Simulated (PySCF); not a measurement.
## Electronic structure of C₃H₇BO₃ (SMILES OB(O)C1COC1) in real space

Input

```
{"job": {"xc": "wB97X-D", "basis": "pcSseg-1", "solvent": "water", "kind": "nmr", "pop": true}, "charge": 0, "multiplicity": 1}
O      1.547791     1.253407    -0.950306
B      1.222629     0.152259    -0.237541
O      2.082688    -0.857002     0.030782
C     -0.264633     0.020117     0.328331
C     -1.369890     0.878979    -0.306909
O     -2.091171    -0.281991    -0.725069
C     -1.109059    -1.163490    -0.183253
H      2.442414     1.319642    -1.288033
H      2.974379    -0.786098    -0.314116
H     -0.266859     0.075810     1.417394
H     -1.048450     1.485819    -1.156942
H     -1.954854     1.492676     0.383741
H     -0.638172    -1.773075    -0.959871
H     -1.527491    -1.817525     0.586760
```

Launched as:

```sh
OMP_NUM_THREADS=1 python ens_run.py task.json out
```

Geometry: GFN2-xTB.

All numbers below come from PySCF, wB97X-D/pcSseg-1, SCF density, in a water solvent model, non-relativistic.

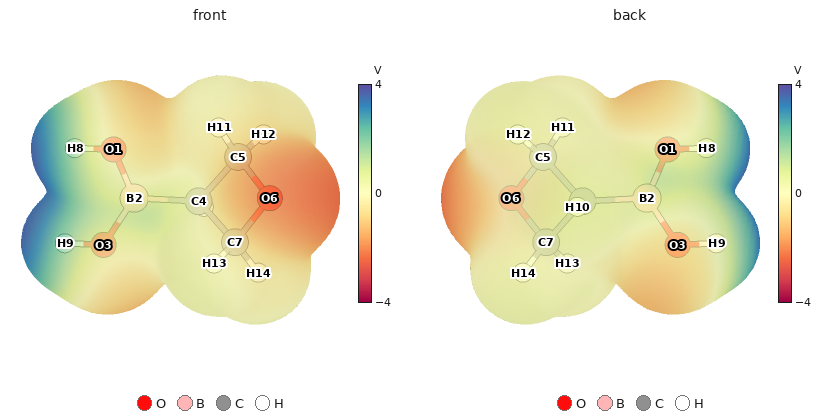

Figure 1. The electrostatic potential painted on the density surface at 0.002 e/bohr³, seen from the front and from behind; red is negative and blue positive.

**Which sites attract a positive test charge, and which a negative one?**

A positive charge is drawn to the negative regions and a negative charge to the positive ones. The most negative region (about −2.4 V) lies over O6, the most positive (about +3.6 V) over H8 and H9. O6 is a likely acceptor of a hydrogen bond.

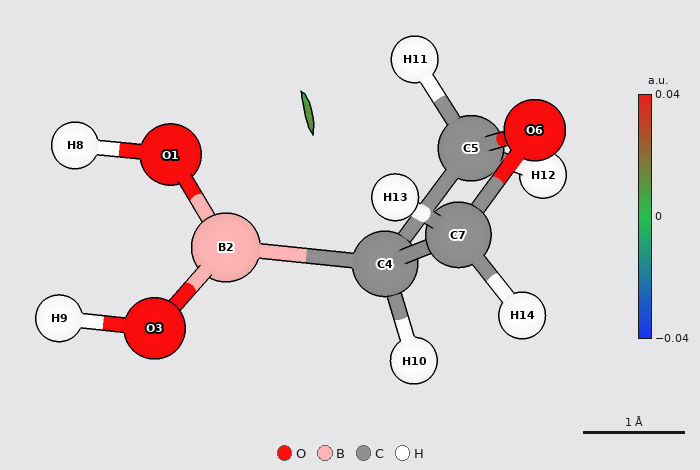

Figure 2. Non-covalent interaction (NCI) plot: the surface where the reduced density gradient is 0.4, for densities under 0.05 a.u., coloured by sign(λ₂)ρ; seen at an oblique angle.

**Which non-covalent interactions does the plot reveal?**

Near H11, O1 and C5: mostly steric crowding (olive to red).

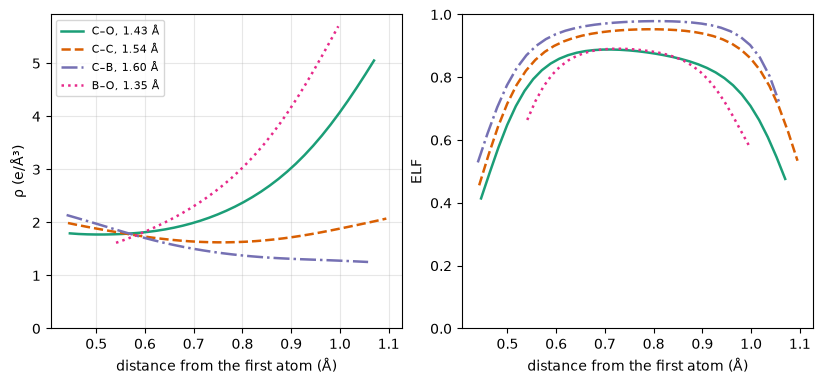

Figure 3. Electron density and electron localisation function along straight lines between neighbouring atoms. The curves leave out the atomic cores.

**Compare the contacts.**

C–O (1.43 Å): the density is about 2 e/Å³ at the midpoint, with its minimum of 1.8 e/Å³ about 0.5 Å from C; the ELF peaks at about 0.90 between the atoms: a polar covalent bond.
C–C (1.54 Å): ρ at the midpoint is about 1.6 e/Å³; the ELF peaks at about 0.95 between the atoms; a covalent bond.
C–B (1.60 Å): the density is about 1.4 e/Å³ at the midpoint; the ELF peaks at about 1 between the atoms, as expected for a shared electron pair.
B–O (1.35 Å): the density is about 2.2 e/Å³ at the midpoint; the ELF peaks at about 0.90 between the atoms, as expected for a polar covalent bond.

Timing: the wB97X-D/pcSseg-1 NMR shielding run behind this (14 atoms in its input) took 25 s on one thread of Arm Neoverse V1, with a peak memory of 0.8 GiB. The host was shared with other jobs.
